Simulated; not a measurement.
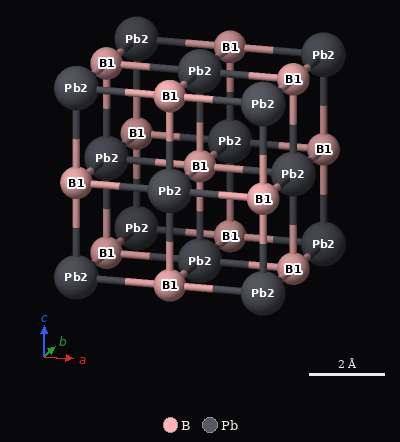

Figure 1. The starting structure (ball-and-stick view of the cell 4 times as large as that of the calculation, set on its symmetry axes, seen slightly off an axis; atoms are numbered from 1 in the order of the input). An atom can appear more than once, as a periodic image.

## Geometry relaxation, with input and output: PbB

The run: geometry relaxation of PbB (Fm-3m, 2 atoms in the cell). Method and program: DFT, PBE, plane waves, PAW (unnamed code).

The structure was made by a generator, so it may or may not be a known phase. The run did not end well. Figures and captions count atoms from 1; the log counts them from 0 in places.

## The input
```yaml
crystal:
  lattice:
    - [0.0, 2.634389619, 2.634389619]
    - [2.634389619, 0.0, 2.634389619]
    - [2.634389619, 2.634389619, 0.0]
  atoms:
    - { symbol: B, position: [0.5, 0.5, 0.5] }
    - { symbol: Pb, position: [0.0, 0.0, 0.0] }
kpoints:
  mp_grid: { grid: [18, 18, 18] }
hamiltonian:
  xc: pbe
  pseudopotentials: { kind: paw, source: jth }
scf:
  occupations: { method: gaussian, width: 0.1 }
  n_extra_bands: 8
output:
  forces: true
  eigenvalues: true
  stress: true
relax:
  adjacent_minimum: "off"
  f_tol: 0.01
  max_steps: 80
  cell: { stress_tol: 0.05 }
```

Run as:
```bash
dft run input.yaml --threads 1 --pin off --max-ram 2560MiB --backend cpu --events-out ev --progress --plain --runs-dir out
```

## What the program printed
```
Warning: [file] the checks of this B dataset prove no rule for summing its radial tables, as where they were carried onto another mesh than they were made on, and Gregory's rule is taken, under which a leading mesh point left out moves its sums only by what lay on the interval it spanned. That does not make them correct, and they differ from Quantum ESPRESSO's on this file; a re-export a fraction of a mesh step off can move them. hamiltonian.pseudopotentials.radial_quadrature: simpson_from_first_knot sums it by `pw.x`'s rule; on a PAW file no value gives `pw.x`'s numbers. What more to know: hamiltonian.pseudopotentials.radial_quadrature, in the input reference
Warning: [file] the checks of this Pb dataset prove no rule for summing its radial tables, as where they were carried onto another mesh than they were made on, and Gregory's rule is taken, under which a leading mesh point left out moves its sums only by what lay on the interval it spanned. That does not make them correct, and they differ from Quantum ESPRESSO's on this file; a re-export a fraction of a mesh step off can move them. hamiltonian.pseudopotentials.radial_quadrature: simpson_from_first_knot sums it by `pw.x`'s rule; on a PAW file no value gives `pw.x`'s numbers. What more to know: hamiltonian.pseudopotentials.radial_quadrature, in the input reference
scf.n_extra_bands = 8 over 9 filled bands (N_el = 17.0): the run solves 17 bands
Engine: dft, aarch64-unknown-linux-gnu
Pseudopotentials: kind: paw
Pseudopotential: B, paw, valence charge 3, recommended cutoff 630 eV (normal), B.paw
Pseudopotential: Pb, paw, valence charge 14, recommended cutoff 1800 eV (normal), Pb.paw
Functional definition: PBE
  parameter kappa = 0.804
  parameter beta = 0.06672455060314922
  exchange = pbe_x(kappa = kappa, mu = beta*pi^2/3)
  correlation = pbe_c(beta = beta)
Crystal: 2 atoms, lattice volume = 36.565 Å³
Basis set: ecut = 1800 eV, 6375 PW (Γ), exchange–correlation on 108×108×108 points (8 copies of the dense FFT grid, shifted against one another)
Bands: 17, of which v1, the nominal top of the filled ones, is band 9 counted from 1 (8 counted from 0)
Symmetry: 48 space group operations
Space group: Fm-3m (ITA 225), of the structure as read, at distance tolerance 3.3e-5 Å
k-points: 195 of 5832
Non-local potential: B, projectors of the file, l = 0: 2, l = 1: 2
Non-local potential: Pb, projectors of the file, l = 0: 2, l = 1: 2, l = 2: 2
PAW form: soft (Blöchl's): semilocal exchange-correlation on the pseudo side does not see the compensation charge
PAW one-centre angular grid: B, 110 points (default); XC on 64 Gauss nodes
PAW one-centre angular grid: Pb, 590 points (default); XC on 64 Gauss nodes
Initial density: superposition of atomic densities (chi_scale 0.1, normalization cell, long waves kept (reshape's long-wave potential 0.00 eV rms))
Initial wavefunctions: pseudopotential atomic-orbital guess
Functional: x = pbe(κ = 0.804, μ = 0.2195149727645171), c = pbe(β = 0.06672455060314922)
SCF iter   1: F=—  HF=-11997.991394 eV  |F-HF|=—  |Δ(HF+E_count)|=         —  Δρ=4.03e-2  dr2=1.20e0  ethr=3.10e-3  ⟨swp⟩=7.8  Hψ=25687  notcnv=0  defer=201
preconditioner: auto → Kerker (q_TF=auto, 2.401 Å⁻¹)  [metal: Δε(μ)=0.024 eV  Ē_g=20.062 eV  σ=0.100 eV  W_gap=0.14  n_scr=14 (ndim 8)  ℏωp=25.3 eV  f_vac=0.000  D(μ)=0.90/eV (n_scr^D=8)]
SCF iter   2: F=—  HF=-11997.704602 eV  |F-HF|=—  |Δ(HF+E_count)|=   2.87e-1  Δρ=2.02e-2  dr2=2.86e-1  ethr=3.10e-3  ⟨swp⟩=2.9  Hψ=6265  notcnv=0  defer=630
SCF iter   3: F=—  HF=-11997.620097 eV  |F-HF|=—  |Δ(HF+E_count)|=   8.45e-2  Δρ=4.38e-3  dr2=6.31e-3  ethr=1.68e-3  ⟨swp⟩=3.3  Hψ=5030  notcnv=0  defer=630
SCF iter   4: F=—  HF=-11997.621335 eV  |F-HF|=—  |Δ(HF+E_count)|=   1.24e-3  Δρ=7.61e-4  dr2=1.58e-4  ethr=3.71e-5  ⟨swp⟩=2.7  Hψ=5005  notcnv=0  defer=625
SCF iter   5: F=—  HF=-11997.621362 eV  |F-HF|=—  |Δ(HF+E_count)|=   2.67e-5  Δρ=1.47e-4  dr2=4.85e-6  ethr=9.28e-7  ⟨swp⟩=2.6  Hψ=4660  notcnv=0  defer=625
SCF iter   6: F=—  HF=-11997.621373 eV  |F-HF|=—  |Δ(HF+E_count)|=   1.06e-5  Δρ=7.91e-5  dr2=1.74e-6  ethr=2.85e-8  ⟨swp⟩=2.3  Hψ=4228  notcnv=0  defer=625
SCF iter   7: F=-11997.621374 eV  HF=-11997.621374 eV  |F-HF|=5.02e-8  |Δ(HF+E_count)|=   9.79e-7  Δρ=1.35e-5  dr2=8.97e-8  ethr=5.88e-10  ⟨swp⟩=13.9  Hψ=26968  notcnv=0
SCF 1 converged in 7 iterations: F = -11997.621374 eV  dr2 = 8.97e-8
  greatest PAW one-centre occupation: 0.966 electrons in one spin orbital (limit 2), on the Pb atom at site 1 (counted from 0), in its partial waves of l = 2
relax step   1: F+E_penalty+E_count = -11997.62137358 eV  Δ(F+E_penalty+E_count) = +0.000e0 eV  max|allowed force component| = 1.100e-30 eV/Å  Δτ_max = 0.0000 Å  P = -0.372 GPa  Ω = 36.565 Å³  (7 SCF iters, dr2 threshold 1.00e-7 eV, accepted)
Crystal: 2 atoms, lattice volume = 36.206 Å³
Basis set: ecut = 1800 eV, 6231 PW (Γ), exchange–correlation on 108×108×108 points (8 copies of the dense FFT grid, shifted against one another)
Initial density: handed on by an earlier stage of this run
Initial wavefunctions: those handed on with the density
iter 1 solved again at ethr=3.22e-6 eV; its pass at ethr=3.10e-3 eV (dr2=5.48e-4 eV) is discarded
SCF iter   1: F=—  HF=-11997.621630 eV  |F-HF|=—  |Δ(HF+E_count)|=         —  Δρ=8.02e-4  dr2=4.57e-4  ethr=3.22e-6  ⟨swp⟩=3.1  Hψ=22084  notcnv=0
preconditioner: auto → Kerker (q_TF=auto, 2.405 Å⁻¹)  [metal: Δε(μ)=0.019 eV  Ē_g=20.815 eV  σ=0.100 eV  W_gap=0.11  n_scr=14 (ndim 8)  ℏωp=25.4 eV  f_vac=0.000  D(μ)=0.86/eV (n_scr^D=0)]
SCF iter   2: F=—  HF=-11997.621524 eV  |F-HF|=—  |Δ(HF+E_count)|=   1.06e-4  Δρ=3.93e-4  dr2=1.10e-4  ethr=2.69e-6  ⟨swp⟩=1.0  Hψ=3318  notcnv=0
SCF iter   3: F=—  HF=-11997.621492 eV  |F-HF|=—  |Δ(HF+E_count)|=   3.24e-5  Δρ=7.30e-5  dr2=2.12e-6  ethr=6.47e-7  ⟨swp⟩=1.7  Hψ=3633  notcnv=0
SCF iter   4: F=-11997.621493 eV  HF=-11997.621493 eV  |F-HF|=1.43e-8  |Δ(HF+E_count)|=   9.10e-7  Δρ=2.25e-5  dr2=1.69e-7  ethr=1.18e-9  ⟨swp⟩=11.4  Hψ=21953  notcnv=0
SCF 2 converged in 4 iterations: F = -11997.621493 eV  dr2 = 1.69e-7
relax step   2: F+E_penalty+E_count = -11997.62149287 eV  Δ(F+E_penalty+E_count) = -1.193e-4 eV  max|allowed force component| = 8.546e-31 eV/Å  Δτ_max = 0.0000 Å  P = +0.308 GPa  Ω = 36.206 Å³  energy of the carried Pulay correction = +3.947e-5 eV  (4 SCF iters, dr2 threshold 2.00e-7 eV, accepted)
Crystal: 2 atoms, lattice volume = 36.368 Å³
Basis set: ecut = 1800 eV, 6303 PW (Γ), exchange–correlation on 108×108×108 points (8 copies of the dense FFT grid, shifted against one another)
iter 1 solved again at ethr=6.99e-7 eV; its pass at ethr=3.10e-3 eV (dr2=1.19e-4 eV) is discarded
SCF iter   1: F=—  HF=-11997.621659 eV  |F-HF|=—  |Δ(HF+E_count)|=         —  Δρ=3.72e-4  dr2=9.89e-5  ethr=6.99e-7  ⟨swp⟩=3.5  Hψ=20895  notcnv=0
preconditioner: auto → Kerker (q_TF=auto, 2.404 Å⁻¹)  [metal: Δε(μ)=0.035 eV  Ē_g=20.801 eV  σ=0.100 eV  W_gap=0.19  n_scr=14 (ndim 8)  ℏωp=25.4 eV  f_vac=0.000  D(μ)=0.87/eV (n_scr^D=8)]
SCF iter   2: F=—  HF=-11997.621636 eV  |F-HF|=—  |Δ(HF+E_count)|=   2.37e-5  Δρ=1.73e-4  dr2=2.19e-5  ethr=5.82e-7  ⟨swp⟩=1.0  Hψ=3316  notcnv=0
```

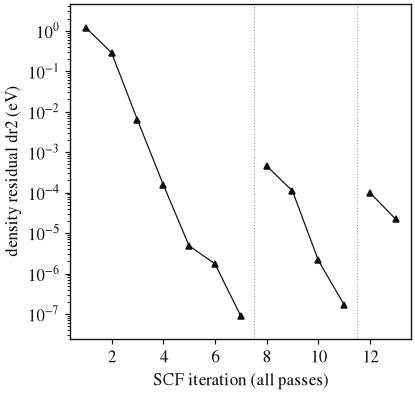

Figure 2. Convergence of the self-consistent field: density residual dr2 against the SCF iteration. Dotted lines part the SCF passes that the log prints in full.

```
Step cancelled. What follows is not a result of the run: it is the report of the last solve that finished, which converged after 4 SCF iterations.
Free energy (F): -11997.621493 eV
Harris-Foulkes:  -11997.621493 eV  (|F-HF|=1.43e-8)
Internal energy: -11997.617196 eV  (E = F + TS)
E sigma→0 (E₀):  -11997.619344 eV
Entropy (-TS):   -0.004297 eV (-2.149 meV/atom)
Fermi energy:    10.560089 eV
--- Per-component energies (eV) ---
  E_band       = -21.388203
  E_kinetic    = 177.080835
  E_local      = -1496.844601  (includes V_loc(G=0)·N_el)
  E_nonlocal   = 1013.427271
  E_hartree    = 474.097775
  E_xc         = -98.000401
  E_vxc        = -110.458865  (∫ρ·V_xc dr)
  E_paw        = -10653.274264  (= ΣΔE_a)
  E_vpaw       = -552.773459  (= ΣTr[D̂ρ^β])
  E_aug_tail   = -0.000007  (compensation charges beyond the density's cutoff)
  E_ewald      = -1414.103804
  E_smearing   = -0.004297  (= −TS)
  E_closure    = 0.000000  (closes the sum)
  Σ components = -11997.621493   (vs F -11997.621493, Δ=0.00e0)
--- Forces (eV/Å), atoms counted from 1 ---
  atom   1  B      0.00000000    -0.00000000     0.00000000
  atom   2  Pb     0.00000000    -0.00000000     0.00000000
  max |Σ_I F_I| component: 2.24e-30 eV/Å
--- Stress (GPa, compression-positive) ---
        0.290702       0.000000       0.000000
       -0.000000       0.290702      -0.000000
        0.000000       0.000000       0.290702
  P = ⅓ Tr σ = 0.2907 GPa (2.907 kbar)
--- Band table (eV; the first three rows and the last of 195) ---
  k-point 0: bands = ["-6.1267", "-6.1267", "-6.1267", "-6.0749", "-6.0749", "-1.9801", "11.2229", "11.2229", "11.2229", "12.2473", "19.1688", "19.1688", "19.1688", "19.9356", "20.3224", "20.3224", "20.3224"]
  k-point 1: bands = ["-6.1267", "-6.1238", "-6.1238", "-6.0761", "-6.0761", "-1.9292", "10.6722", "11.2391", "11.2391", "12.6882", "18.6245", "18.8914", "18.8914", "19.5905", "20.4704", "20.4704", "21.2835"]
  k-point 2: bands = ["-6.1270", "-6.1181", "-6.1181", "-6.0773", "-6.0773", "-1.7764", "9.7235", "11.2880", "11.2880", "13.3075", "17.7100", "18.2750", "18.2750", "19.4816", "20.7833", "20.7833", "22.5659"]
  k-point 194: bands = ["-6.2490", "-6.1094", "-6.0661", "-6.0581", "-5.9272", "3.0711", "5.1161", "6.4839", "7.0170", "13.2805", "16.3534", "17.9991", "18.7643", "22.1275", "23.0538", "28.7941", "29.0838"]
End of that report.
Error: SIGTERM received: cancelled by the caller after 2 completed SCF iterations
```

## Trajectory as extended XYZ (Å, eV, eV/Å), 2 frames, from step=1 to step=2
```
2
Lattice="0.0000 2.6344 2.6344 2.6344 0.0000 2.6344 2.6344 2.6344 0.0000" Properties=species:S:1:pos:R:3:forces:R:3 step=1 energy=-11997.62137 pressure_GPa=-0.37
B     2.6344    2.6344    2.6344    0.0000   0.0000   0.0000
Pb    0.0000    0.0000    0.0000    0.0000   0.0000   0.0000
2
Lattice="0.0000 2.6257 2.6257 2.6257 0.0000 2.6257 2.6257 2.6257 0.0000" Properties=species:S:1:pos:R:3:forces:R:3 step=2 energy=-11997.62149 pressure_GPa=0.31
B     2.6257    2.6257    2.6257    0.0000   0.0000   0.0000
Pb    0.0000    0.0000    0.0000    0.0000   0.0000   0.0000
```

## Outcome

```json
{"quantity": "outcome", "value": "stopped at the time limit"}
{"quantity": "space group (tolerance 0.01 Å)", "value": "Fm-3m (225)"}
{"quantity": "final cell", "value": "a = 3.713 Å, b = 3.713 Å, c = 3.713 Å, α = 60.00°, β = 60.00°, γ = 60.00°"}
{"quantity": "hardware", "value": "1 thread of Arm Neoverse N1, 60 GiB of memory available, shared host"}
{"quantity": "wall time", "value": "3.4 min"}
{"quantity": "peak memory", "value": "1.2 GiB"}
```

## Diagnosis

Settings chosen away from the usual ones: hamiltonian.pseudopotentials set to {"kind": "paw", "source": "jth"}; scf.n_extra_bands set to 8; basis.ecutwfc removed. The run was cut off by its time limit, so the output is incomplete.
